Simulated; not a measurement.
# CH5BF···H3O: what the fields show

Input

```
crystal:
  periodic: [false, false, false]
  atoms:
    - {symbol: B, position_ang: [-1.055824, -0.041613, 0.162373]}
    - {symbol: C, position_ang: [0.232741, -1.102164, -0.320761]}
    - {symbol: H, position_ang: [-1.277128, 0.781834, -0.708438]}
    - {symbol: H, position_ang: [-1.966839, -0.800705, 0.365885]}
    - {symbol: H, position_ang: [0.514518, 1.345739, 0.922989]}
    - {symbol: F, position_ang: [-0.719231, 0.667319, 1.413030]}
    - {symbol: H, position_ang: [0.739718, 0.253400, -0.172775]}
    - {symbol: O, position_ang: [1.226373, 1.288466, 0.198049]}
    - {symbol: H, position_ang: [-0.325085, -1.596976, -1.116759]}
    - {symbol: H, position_ang: [1.226398, -0.959650, -0.787909]}
    - {symbol: H, position_ang: [0.404482, -1.794201, 0.503584]}
    - {symbol: H, position_ang: [0.999877, 1.958553, -0.459068]}
basis:
  gaussian: {orbitals: def2-TZVPP}
hamiltonian: {xc: pbe0, dispersion: d4}
output: {orbitals: {seedname: orbitals}}
```

Run with:

```sh
dft run in.yaml --threads 4 --pin off --events-out ev --progress --plain --max-ram 9574MiB
```

A transition-state structure; geometry: PBE0-D4/def2-TZVP.

Theory: RKS PBE0-D4/def2-TZVPP.

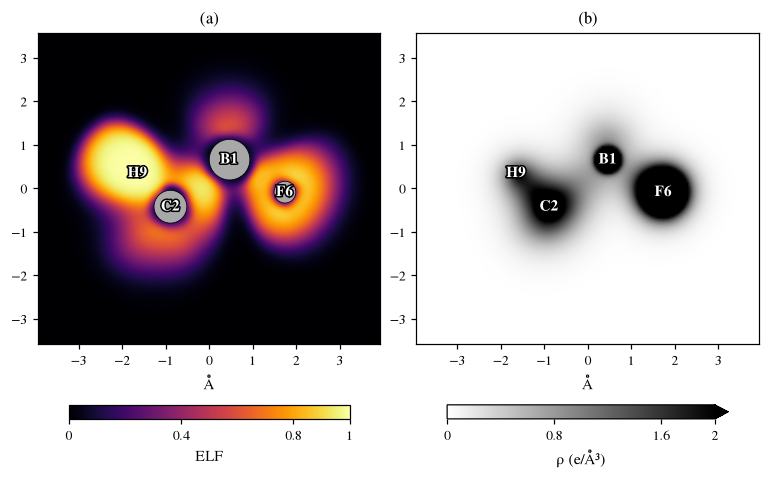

Figure 1. (a) electron localisation function; (b) total electron density on the plane of atoms C2, B1 and F6. Grey discs cover the atomic cores in the ELF map.

What does the map show?

- Atoms in the plane: B, C, F and H.
- B–F (1.48 Å): ρ is about 1.4 e/Å³ halfway; the ELF peaks at about 0.85 between the atoms; a polar covalent bond.
- C–B (1.74 Å): the density is about 0.95 e/Å³ at the midpoint, with its minimum of 0.78 e/Å³ about 1.2 Å from C; the ELF peaks at about 0.95 between the atoms; localised, covalent bonding.
- C–H (1.09 Å): ρ is about 2 e/Å³ halfway; the ELF climbs to about 1 towards the hydrogen, as it does in any bond to H: a covalent bond by its length.
- The ELF also peaks beside F6, away from the bonds: lone-pair regions.

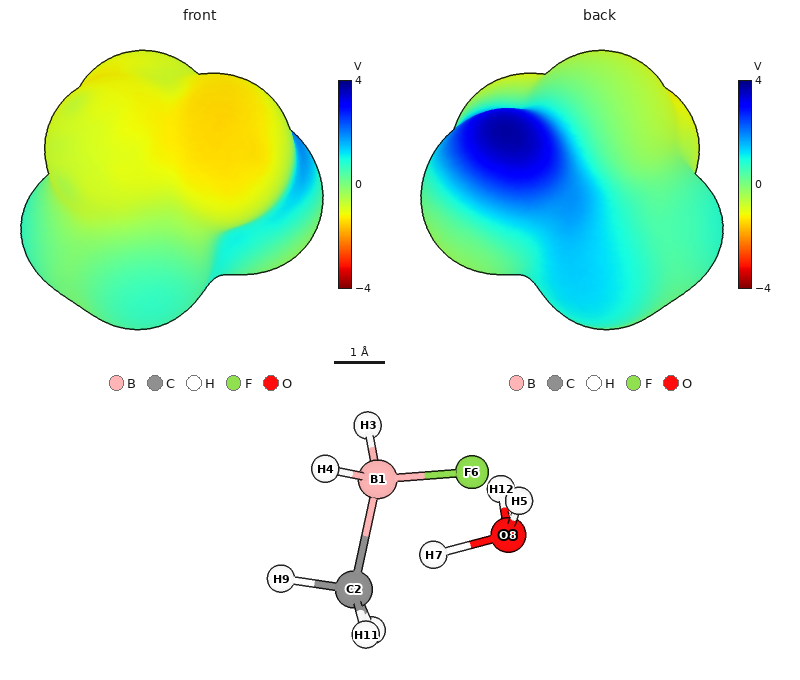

Figure 2. The molecular electrostatic potential painted on the density surface at 0.002 e/bohr³, seen from the front and from behind; red is negative and blue positive. The bare structure is drawn below in the same view.

Which sites attract a positive test charge, and which a negative one?

A positive charge is drawn to the negative regions and a negative charge to the positive ones. The most negative region (about −1.4 V) lies over F6, the most positive (about +3.7 V) over H12.

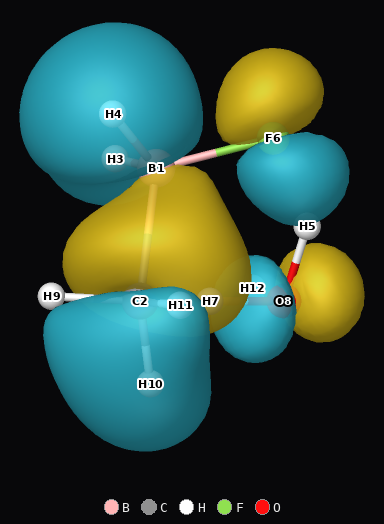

Figure 3. The HOMO−1 at ±0.08 Å⁻³ᐟ² (yellow and cyan are the two phases), seen at an oblique angle.

Describe this orbital and give its energy.

Its weight (Hirshfeld) is mainly on C2 (about 25 %), B1 (about 25 %), H4 (about 15 %) and F6 (about 15 %). Its energy is −8.38 eV.

Time and hardware: the PBE0-D4/def2-TZVPP run behind this (12 atoms in its input) took 1.8 s of wall time on 4 threads of Arm Neoverse V2. The host was shared, and the program was a development build.
